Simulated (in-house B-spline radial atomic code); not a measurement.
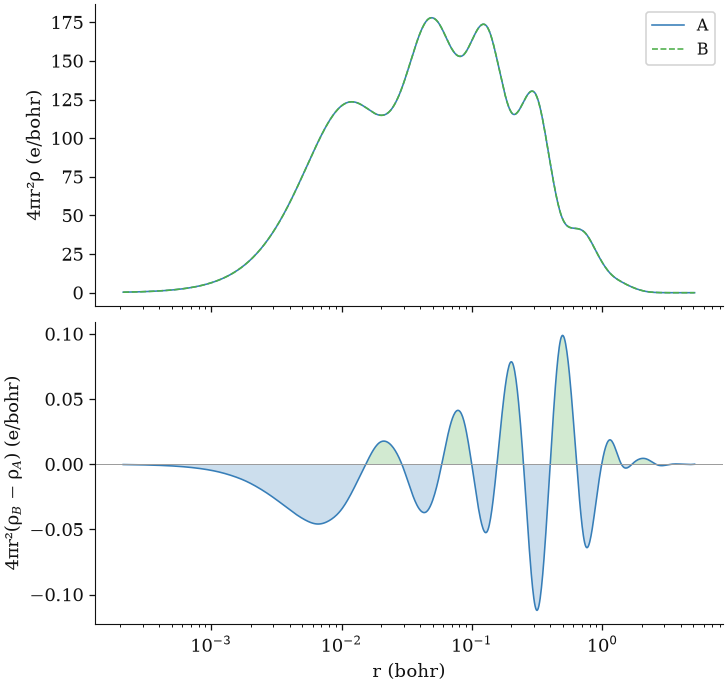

The americium ion Am¹¹⁺ in [Xe] 4f14 5d10 5f2 6s2 6p2 (high spin) was computed by two methods: LDA (VWN5); PBEsol. Both runs are non-relativistic, spin-polarised and spherical. Computed with an in-house B-spline radial code.

The plot shows both radial densities and the radial density of run B less that of run A; on the logarithmic r axis, areas aren't charges.

A is PBEsol and B is LDA (VWN5).

Question: Where does the charge move between the methods?

Answer: B holds 0.028 electrons more than A where the difference is positive (most at r = 0.49 bohr) and as many fewer where it is negative (most at r = 0.32 bohr), out of 84 electrons.

Timing: of two timed runs behind this, the shorter took 0.13 s of wall time and the longer 0.25 s, on one thread (processor not recorded).
